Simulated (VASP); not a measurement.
# MgS in VASP: how settings move the PBE single point

Aim: see what changed inputs do to the PBE single point of zincblende MgS, under +4.0 % strain along z alone. This is a trial cell built on a prototype, not taken from a measured structure, and it needn't be the compound's ground state.

The runs shown are made with VASP 6.6.1. PAW datasets, plane waves. Simulation only: spin-unpolarised, and no claim that this is the phase found in nature.

### 1 The system as given

The cell comes from an earlier relaxation with r2SCAN in another program, then strained, with the atoms relaxed again.

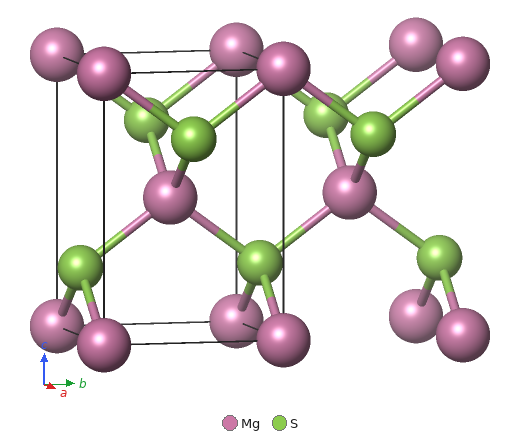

The cell seen slightly off an axis (magnesium pink, sulfur green). 1×2×1 conventional cells are drawn.

Coordinates:

```xyz
2
Lattice="0.0000 2.8309 2.9441 2.8309 0.0000 2.9441 2.8309 2.8309 0.0000" Properties=species:S:1:pos:R:3 pbc="T T T"
Mg    0.0000    0.0000    0.0000
S     1.4154    1.4154    1.4721
```

### 2 Baseline

Contents of INCAR:

```
ENCUT = 520.000000
SIGMA = 0.020000
EDIFF = 1.00e-07
GGA = PE
PREC = Accurate
IBRION = -1
ISIF = 2
ISMEAR = -1
NBANDS = 11
NELM = 120
NSW = 0
LASPH = .TRUE.
LCHARG = .TRUE.
LELF = .TRUE.
LWAVE = .FALSE.
LREAL = .FALSE.
```

Contents of KPOINTS:

```
KPOINTS created by Atomic Simulation Environment
0
Gamma
8 8 8
0 0 0
```

Contents of POSCAR:

```
Mg S
 1.0000000000000000
     0.0000000000000000    2.8308768411999998    2.9441119149000001
     2.8308768411999998    0.0000000000000000    2.9441119149000001
     2.8308768411999998    2.8308768411999998    0.0000000000000000
 Mg  S
   1   1
Cartesian
  0.0000000000000000  0.0000000000000000  0.0000000000000000
  1.4154384205999999  1.4154384205999999  1.4720559574500003
```

A file KPOINTS_OPT adds named points for the levels; it doesn't enter the self-consistent loop.

Potentials: the recommended PBE PAW datasets, 8 valence electrons.

Command:

```
$ mpirun -np 1 vasp_std
```

The closing lines of the self-consistent loop in OSZICAR:

```text
DAV:  11    -0.846508667835E+01   -0.85047E-05   -0.55979E-05  1589   0.306E-02    0.658E-02
DAV:  12    -0.846508767746E+01   -0.99911E-06   -0.83962E-06  1520   0.139E-02    0.630E-03
DAV:  13    -0.846508767248E+01    0.49820E-08   -0.36509E-07  1627   0.295E-03
   1 F= -.84650877E+01 E0= -.84650877E+01  d E =-.198279E-11
```

Run time: 24 s. Hardware: 1 MPI rank of Intel Xeon Platinum 8488C, shared host; peak memory 0.2 GiB.

Values of the reference: energy (σ→0) -8.4651 eV, pressure -1.27 GPa, gap on the mesh 3.22 eV.

### 3 Altered input 1

Contents of INCAR:

```
ENCUT = 520.000000
EDIFF = 1.00e-07
PREC = Accurate
IBRION = -1
ISIF = 2
NBANDS = 11
NSW = 0
LASPH = .TRUE.
LCHARG = .FALSE.
LWAVE = .FALSE.
LREAL = .FALSE.
ISMEAR = 0
SIGMA = 0.5
GGA = PE
NELM = 74
```

KPOINTS is that of step 2.

POSCAR is that of step 2.

Command:

```
$ mpirun -np 1 vasp_std
```

Standard output, without the iteration lines:

```text
POSCAR found type information on POSCAR MgS
 POSCAR found :  2 types and       2 ions
 LDA part: xc-table for (Slater+PW92), standard interpolation
 POSCAR, INCAR and KPOINTS ok, starting setup
 FFT: planning ... GRIDC
 FFT: planning ... GRID_SOFT
 FFT: planning ... GRID
 WAVECAR not read
 entering main loop
```

OSZICAR:

```text
N       E                     dE             d eps       ncg     rms          rms(c)
DAV:   1     0.253647750129E+02    0.25365E+02   -0.33637E+03  1306   0.571E+02
DAV:   2    -0.691104993131E+01   -0.32276E+02   -0.30834E+02  1609   0.984E+01
DAV:   3    -0.897379113435E+01   -0.20627E+01   -0.20597E+01  1614   0.272E+01
DAV:   4    -0.899170529092E+01   -0.17914E-01   -0.17912E-01  1586   0.305E+00
DAV:   5    -0.899192134193E+01   -0.21605E-03   -0.21605E-03  1684   0.335E-01    0.395E+00
DAV:   6    -0.849104469044E+01    0.50088E+00   -0.12906E+00  1433   0.416E+00    0.300E+00
DAV:   7    -0.845798662944E+01    0.33058E-01   -0.26546E-01  1562   0.208E+00    0.234E+00
DAV:   8    -0.846585169749E+01   -0.78651E-02   -0.25415E-02  1424   0.954E-01    0.135E+00
DAV:   9    -0.846486499689E+01    0.98670E-03   -0.26074E-03  1505   0.249E-01    0.467E-01
DAV:  10    -0.846507817898E+01   -0.21318E-03   -0.78129E-04  1442   0.129E-01    0.897E-02
DAV:  11    -0.846508668417E+01   -0.85052E-05   -0.55979E-05  1589   0.306E-02    0.658E-02
DAV:  12    -0.846508768308E+01   -0.99892E-06   -0.83962E-06  1520   0.139E-02    0.630E-03
DAV:  13    -0.846508767825E+01    0.48329E-08   -0.36509E-07  1627   0.295E-03
   1 F= -.84650877E+01 E0= -.84650876E+01  d E =-.137335E-06
```

OUTCAR, selected sections:

```text
k-points           NKPTS =     59   k-points in BZ     NKDIM =     59   number of bands    NBANDS=     11

   NELECT =       8.0000    total number of electrons

   dimension x,y,z NGX =    30 NGY =   30 NGZ =   30
   dimension x,y,z NGXF=    60 NGYF=   60 NGZF=   60

  energy-cutoff  :      520.00
  volume of cell :       47.19
      direct lattice vectors                 reciprocal lattice vectors
     0.000000000  2.830876841  2.944111915    -0.176623721  0.176623721  0.169830500
     2.830876841  0.000000000  2.944111915     0.176623721 -0.176623721  0.169830500
     2.830876841  2.830876841  0.000000000     0.176623721  0.176623721 -0.169830500

 k-points in reciprocal lattice and weights: KPOINTS created by Atomic Simulation Env
   0.00000000  0.00000000  0.00000000       0.002
   0.12500000  0.00000000  0.00000000       0.016
   0.25000000  0.00000000  0.00000000       0.016
   0.37500000  0.00000000  0.00000000       0.016
   0.50000000  0.00000000  0.00000000       0.008
   0.12500000  0.12500000  0.00000000       0.004
   0.25000000  0.12500000  0.00000000       0.016
   0.37500000  0.12500000  0.00000000       0.016
[... 51 more k-points ...]

 E-fermi :   2.5787

 k-point     1 :       0.0000    0.0000    0.0000
  band No.  band energies     occupation
      1     -10.3152      2.00000
      2       0.7553      2.00000
      3       0.8643      2.00000
      4       0.8643      2.00000
      5       4.0853      0.00002
      6       8.6615      0.00000
      7       8.6893      0.00000
      8       8.6893      0.00000
      9      11.2328      0.00000
     10      11.8974      0.00000
     11      13.9532      0.00000

 k-point     2 :       0.1250    0.0000    0.0000
  band No.  band energies     occupation
      1     -10.2343      2.00000
      2       0.1656      2.00000
      3       0.7327      2.00000
      4       0.8228      2.00000
      5       4.7369      0.00000
      6       8.4653      0.00000
      7       8.8297      0.00000
      8       8.8736      0.00000
      9      10.8565      0.00000
     10      11.3803      0.00000
     11      13.7536      0.00000

 k-point     3 :       0.2500    0.0000    0.0000
  band No.  band energies     occupation
      1     -10.0259      2.00000
      2      -0.9560      2.00000
      3       0.5924      2.00000
      4       0.7289      2.00000
      5       5.6005      0.00000
      6       8.4083      0.00000
      7       8.8181      0.00000
      8       9.0207      0.00000
      9      11.0843      0.00000
     10      11.2312      0.00000
     11      12.9295      0.00000

 k-point     4 :       0.3750    0.0000    0.0000
  band No.  band energies     occupation
      1      -9.7947      2.00000
      2      -1.8368      2.00000
      3       0.4657      2.00000
      4       0.6425      2.00000
      5       5.8014      0.00000
      6       8.3973      0.00000
      7       8.7468      0.00000
      8       9.0074      0.00000
      9      12.3380      0.00000
     10      12.4022      0.00000
     11      12.9331      0.00000

[... the tables of k-points 5 to 59 left out ...]

  Total       -0.2733135     -0.2733135     -0.5726215      0.0000000     -0.0000000      0.0000000
  in kB       -9.2799440     -9.2799440    -19.4424945      0.0000000     -0.0000000      0.0000000
  external PRESSURE =     -12.6674609 kB  Pullay stress =       0.0000000 kB

 POSITION                                       TOTAL-FORCE (eV/Angst)
 -----------------------------------------------------------------------------------
      0.00000      0.00000      0.00000        -0.000000     -0.000000     -0.000000
      1.41544      1.41544      1.47206         0.000000      0.000000      0.000000
 -----------------------------------------------------------------------------------
    total drift:                               -0.000000     -0.000000      0.000000

  FREE ENERGIE OF THE ION-ELECTRON SYSTEM (eV)
  ---------------------------------------------------
  free  energy   TOTEN  =        -8.4650876783 eV

  energy  without entropy=       -8.4650875409  energy(sigma->0) =       -8.46508761
```

It took 21 s on 1 MPI rank of Intel Xeon Platinum 8488C, shared host; peak memory 0.18 GiB.

Changed: ISMEAR = 0, SIGMA = 0.5, NELM = 74. VASP runs to the end. Against the reference the energy moves by less than 0.1 meV/atom.

### 4 Altered input 2

INCAR: that of step 2 with these lines changed.

```diff
@@ -12,5 +12,6 @@
 LASPH = .TRUE.
-LCHARG = .TRUE.
-LELF = .TRUE.
+LCHARG = .FALSE.
 LWAVE = .FALSE.
 LREAL = .FALSE.
+BMIX = 0.5
+ISYM = 1
```

KPOINTS is that of step 2.

POSCAR is that of step 2.

Command:

```
$ mpirun -np 1 vasp_std
```

Standard output, without the iteration lines:

```text
POSCAR found type information on POSCAR MgS
 POSCAR found :  2 types and       2 ions
 LDA part: xc-table for (Slater+PW92), standard interpolation
 POSCAR, INCAR and KPOINTS ok, starting setup
 FFT: planning ... GRIDC
 FFT: planning ... GRID_SOFT
 FFT: planning ... GRID
 WAVECAR not read
 entering main loop
```

OSZICAR:

```text
N       E                     dE             d eps       ncg     rms          rms(c)
DAV:   1     0.253826654336E+02    0.25383E+02   -0.33637E+03  1306   0.571E+02
DAV:   2    -0.691104992639E+01   -0.32294E+02   -0.30893E+02  1609   0.985E+01
DAV:   3    -0.897379113439E+01   -0.20627E+01   -0.20597E+01  1614   0.272E+01
DAV:   4    -0.899170529086E+01   -0.17914E-01   -0.17912E-01  1586   0.305E+00
DAV:   5    -0.899192134198E+01   -0.21605E-03   -0.21605E-03  1684   0.335E-01    0.395E+00
DAV:   6    -0.846339494705E+01    0.52853E+00   -0.17756E+00  1421   0.487E+00    0.316E+00
DAV:   7    -0.845981930505E+01    0.35756E-02   -0.11874E-01  1574   0.155E+00    0.254E+00
DAV:   8    -0.846591690939E+01   -0.60976E-02   -0.25770E-02  1424   0.102E+00    0.148E+00
DAV:   9    -0.846505110880E+01    0.86580E-03   -0.28158E-03  1454   0.276E-01    0.436E-01
DAV:  10    -0.846507454946E+01   -0.23441E-04   -0.29741E-04  1541   0.854E-02    0.446E-02
DAV:  11    -0.846508819353E+01   -0.13644E-04   -0.17124E-05  1517   0.216E-02    0.388E-02
DAV:  12    -0.846508799707E+01    0.19646E-06   -0.84645E-07  1592   0.492E-03    0.185E-02
DAV:  13    -0.846508768225E+01    0.31481E-06   -0.58182E-07  1555   0.312E-03    0.199E-03
DAV:  14    -0.846508767925E+01    0.30086E-08   -0.64180E-09   882   0.508E-04
   1 F= -.84650877E+01 E0= -.84650877E+01  d E =-.198667E-11
```

From OUTCAR:

```text
k-points           NKPTS =     59   k-points in BZ     NKDIM =     59   number of bands    NBANDS=     11

   NELECT =       8.0000    total number of electrons

   dimension x,y,z NGX =    30 NGY =   30 NGZ =   30
   dimension x,y,z NGXF=    60 NGYF=   60 NGZF=   60

  energy-cutoff  :      520.00
  volume of cell :       47.19
      direct lattice vectors                 reciprocal lattice vectors
     0.000000000  2.830876841  2.944111915    -0.176623721  0.176623721  0.169830500
     2.830876841  0.000000000  2.944111915     0.176623721 -0.176623721  0.169830500
     2.830876841  2.830876841  0.000000000     0.176623721  0.176623721 -0.169830500

 k-points in reciprocal lattice and weights: KPOINTS created by Atomic Simulation Env
   0.00000000  0.00000000  0.00000000       0.002
   0.12500000  0.00000000  0.00000000       0.016
   0.25000000  0.00000000  0.00000000       0.016
   0.37500000  0.00000000  0.00000000       0.016
   0.50000000  0.00000000  0.00000000       0.008
   0.12500000  0.12500000  0.00000000       0.004
   0.25000000  0.12500000  0.00000000       0.016
   0.37500000  0.12500000  0.00000000       0.016
[... 51 more k-points ...]

 E-fermi :   1.3055

 k-point     1 :       0.0000    0.0000    0.0000
  band No.  band energies     occupation
      1     -10.3151      2.00000
      2       0.7554      2.00000
      3       0.8643      2.00000
      4       0.8643      2.00000
      5       4.0853      0.00000
      6       8.6615      0.00000
      7       8.6893      0.00000
      8       8.6893      0.00000
      9      11.2328      0.00000
     10      11.8974      0.00000
     11      13.9531      0.00000

 k-point     2 :       0.1250    0.0000    0.0000
  band No.  band energies     occupation
      1     -10.2343      2.00000
      2       0.1656      2.00000
      3       0.7328      2.00000
      4       0.8229      2.00000
      5       4.7369      0.00000
      6       8.4653      0.00000
      7       8.8297      0.00000
      8       8.8736      0.00000
      9      10.8565      0.00000
     10      11.3803      0.00000
     11      13.7535      0.00000

 k-point     3 :       0.2500    0.0000    0.0000
  band No.  band energies     occupation
      1     -10.0259      2.00000
      2      -0.9559      2.00000
      3       0.5925      2.00000
      4       0.7289      2.00000
      5       5.6005      0.00000
      6       8.4083      0.00000
      7       8.8181      0.00000
      8       9.0207      0.00000
      9      11.0843      0.00000
     10      11.2312      0.00000
     11      12.9295      0.00000

 k-point     4 :       0.3750    0.0000    0.0000
  band No.  band energies     occupation
      1      -9.7946      2.00000
      2      -1.8367      2.00000
      3       0.4658      2.00000
      4       0.6426      2.00000
      5       5.8014      0.00000
      6       8.3973      0.00000
      7       8.7468      0.00000
      8       9.0075      0.00000
      9      12.3380      0.00000
     10      12.4022      0.00000
     11      12.9331      0.00000

[... the tables of k-points 5 to 59 left out ...]

  Total       -0.2738843     -0.2738843     -0.5731596      0.0000000      0.0000000      0.0000000
  in kB       -9.2993245     -9.2993245    -19.4607645      0.0000000      0.0000000      0.0000000
  external PRESSURE =     -12.6864712 kB  Pullay stress =       0.0000000 kB

 POSITION                                       TOTAL-FORCE (eV/Angst)
 -----------------------------------------------------------------------------------
      0.00000      0.00000      0.00000         0.000000      0.000000     -0.000000
      1.41544      1.41544      1.47206        -0.000000     -0.000000      0.000000
 -----------------------------------------------------------------------------------
    total drift:                               -0.000000     -0.000000      0.000000

  FREE ENERGIE OF THE ION-ELECTRON SYSTEM (eV)
  ---------------------------------------------------
  free  energy   TOTEN  =        -8.4650876792 eV

  energy  without entropy=       -8.4650876792  energy(sigma->0) =       -8.46508768
```

It took 22 s on 1 MPI rank of Intel Xeon Platinum 8488C, shared host; peak memory 0.18 GiB.

Changed: BMIX = 0.5, ISYM = 1. VASP runs to the end. Against the reference the energy moves by less than 0.1 meV/atom.

### 5 Altered input 3

Contents of INCAR:

```
ENCUT = 520.000000
SIGMA = 0.020000
EDIFF = 1.00e-07
GGA = PE
PREC = Accurate
IBRION = -1
ISIF = 2
ISMEAR = -1
NBANDS = 11
NSW = 0
LASPH = .TRUE.
LCHARG = .FALSE.
LWAVE = .FALSE.
LREAL = .FALSE.
NELECT = 7
NELM = 68
```

KPOINTS is that of step 2.

POSCAR is that of step 2.

Command:

```
$ mpirun -np 1 vasp_std
```

Standard output, without the iteration lines:

```text
POSCAR found type information on POSCAR MgS
 POSCAR found :  2 types and       2 ions
 LDA part: xc-table for (Slater+PW92), standard interpolation
 POSCAR, INCAR and KPOINTS ok, starting setup
 FFT: planning ... GRIDC
 FFT: planning ... GRID_SOFT
 FFT: planning ... GRID
 WAVECAR not read
 entering main loop
 the old and the new charge density differ
    0.297E+00
```

OSZICAR:

```text
N       E                     dE             d eps       ncg     rms          rms(c)
DAV:   1     0.189580824375E+02    0.18958E+02   -0.26451E+03  1306   0.448E+02
DAV:   2    -0.679570175867E+01   -0.25754E+02   -0.25215E+02  1609   0.856E+01
DAV:   3    -0.835048819739E+01   -0.15548E+01   -0.15316E+01  1614   0.226E+01
DAV:   4    -0.836530073465E+01   -0.14813E-01   -0.14785E-01  1586   0.262E+00
DAV:   5    -0.836549067141E+01   -0.18994E-03   -0.18993E-03  1684   0.294E-01    0.297E+00
DAV:   6    -0.874455539560E+01   -0.37906E+00   -0.37029E-01  1502   0.199E+00    0.156E+00
DAV:   7    -0.873289061879E+01    0.11665E-01   -0.81230E-02  1494   0.116E+00    0.800E-01
DAV:   8    -0.874212263450E+01   -0.92320E-02   -0.31663E-02  1490   0.791E-01    0.320E-01
DAV:   9    -0.873972862322E+01    0.23940E-02   -0.11317E-02  1623   0.375E-01    0.150E-01
DAV:  10    -0.873976395486E+01   -0.35332E-04   -0.45527E-04  1569   0.108E-01    0.125E-01
DAV:  11    -0.873975805829E+01    0.58966E-05   -0.10790E-05  1569   0.181E-02    0.187E-01
DAV:  12    -0.873980357367E+01   -0.45515E-04   -0.13819E-04  1457   0.512E-02    0.312E-02
DAV:  13    -0.873980323288E+01    0.34079E-06   -0.29458E-06  1668   0.874E-03    0.253E-02
DAV:  14    -0.873980254912E+01    0.68376E-06   -0.14663E-06  1529   0.478E-03    0.402E-03
DAV:  15    -0.873980250269E+01    0.46427E-07   -0.48020E-08  1508   0.119E-03
   1 F= -.87398025E+01 E0= -.87371820E+01  d E =-.524093E-02
```

Parts of OUTCAR:

```text
k-points           NKPTS =     59   k-points in BZ     NKDIM =     59   number of bands    NBANDS=     11

   NELECT =       7.0000    total number of electrons

   dimension x,y,z NGX =    30 NGY =   30 NGZ =   30
   dimension x,y,z NGXF=    60 NGYF=   60 NGZF=   60

  energy-cutoff  :      520.00
  volume of cell :       47.19
      direct lattice vectors                 reciprocal lattice vectors
     0.000000000  2.830876841  2.944111915    -0.176623721  0.176623721  0.169830500
     2.830876841  0.000000000  2.944111915     0.176623721 -0.176623721  0.169830500
     2.830876841  2.830876841  0.000000000     0.176623721  0.176623721 -0.169830500

 k-points in reciprocal lattice and weights: KPOINTS created by Atomic Simulation Env
   0.00000000  0.00000000  0.00000000       0.002
   0.12500000  0.00000000  0.00000000       0.016
   0.25000000  0.00000000  0.00000000       0.016
   0.37500000  0.00000000  0.00000000       0.016
   0.50000000  0.00000000  0.00000000       0.008
   0.12500000  0.12500000  0.00000000       0.004
   0.25000000  0.12500000  0.00000000       0.016
   0.37500000  0.12500000  0.00000000       0.016
[... 51 more k-points ...]

 E-fermi :  -0.1832

 k-point     1 :       0.0000    0.0000    0.0000
  band No.  band energies     occupation
      1     -11.0150      2.00000
      2       0.1298      0.00000
      3       0.1865      0.00000
      4       0.1865      0.00000
      5       4.5503      0.00000
      6       8.8968      0.00000
      7       8.9925      0.00000
      8       8.9925      0.00000
      9      11.4035      0.00000
     10      12.0203      0.00000
     11      14.8013      0.00000

 k-point     2 :       0.1250    0.0000    0.0000
  band No.  band energies     occupation
      1     -10.9484      2.00000
      2      -0.3280      1.99856
      3       0.0986      0.00000
      4       0.1528      0.00000
      5       5.0901      0.00000
      6       8.7572      0.00000
      7       9.0829      0.00000
      8       9.1682      0.00000
      9      11.1248      0.00000
     10      11.6213      0.00000
     11      14.6190      0.00000

 k-point     3 :       0.2500    0.0000    0.0000
  band No.  band energies     occupation
      1     -10.7792      2.00000
      2      -1.2572      2.00000
      3      -0.0181      0.00052
      4       0.0751      0.00000
      5       5.9336      0.00000
      6       8.6890      0.00000
      7       9.1171      0.00000
      8       9.3431      0.00000
      9      11.3372      0.00000
     10      11.5016      0.00000
     11      13.7917      0.00000

 k-point     4 :       0.3750    0.0000    0.0000
  band No.  band energies     occupation
      1     -10.5959      2.00000
      2      -2.0126      2.00000
      3      -0.1263      0.11004
      4       0.0021      0.00019
      5       6.1897      0.00000
      6       8.7886      0.00000
      7       9.1307      0.00000
      8       9.3172      0.00000
      9      12.5040      0.00000
     10      12.5927      0.00000
     11      13.6111      0.00000

[... the tables of k-points 5 to 59 left out ...]

  Total       -6.2722995     -6.2722995     -5.8138942      0.0000000      0.0000000     -0.0000000
  in kB     -212.9664094   -212.9664094   -197.4019524      0.0000000      0.0000000     -0.0000000
  external PRESSURE =    -207.7782571 kB  Pullay stress =       0.0000000 kB

 POSITION                                       TOTAL-FORCE (eV/Angst)
 -----------------------------------------------------------------------------------
      0.00000      0.00000      0.00000         0.000000      0.000000     -0.000000
      1.41544      1.41544      1.47206        -0.000000     -0.000000      0.000000
 -----------------------------------------------------------------------------------
    total drift:                               -0.000000     -0.000000      0.000000

  FREE ENERGIE OF THE ION-ELECTRON SYSTEM (eV)
  ---------------------------------------------------
  free  energy   TOTEN  =        -8.7398025027 eV

  energy  without entropy=       -8.7345615743  energy(sigma->0) =       -8.73718204
```

Run time: 31 s. Hardware: 1 MPI rank of Intel Xeon Platinum 8488C, shared host; peak memory 0.18 GiB.

Changed: NELECT = 7, NELM = 68. VASP runs to the end. Its total energy is on another scale than the reference's; the pressure goes from -1.3 to -20.8 GPa. The pressure of a charged cell depends on the background and is no physical response. The cell is charged, with a uniform background to balance it.

### 6 Comparison

| run | changed | ending | energy change (meV/atom) | pressure (GPa) | gap on the mesh (eV; negative: overlap) | electronic steps | time | usable |
| --- | --- | --- | --- | --- | --- | --- | --- | --- |
| ref. | – | converged | 0 | -1.3 | 3.22 | 13 | 24 s | yes |
| 1 | ISMEAR = 0, SIGMA = 0.5, NELM = 74 | converged | 0.0 | -1.3 | 3.22 | 13 | 21 s | yes |
| 2 | BMIX = 0.5, ISYM = 1 | converged | 0.0 | -1.3 | 3.22 | 14 | 22 s | yes |
| 3 | NELECT = 7, NELM = 68 | converged | – | -20.8 | – | 15 | 31 s | no |

Of 3 altered inputs, 1 ended normally on a faulty or unsound input, 2 gave usable results.
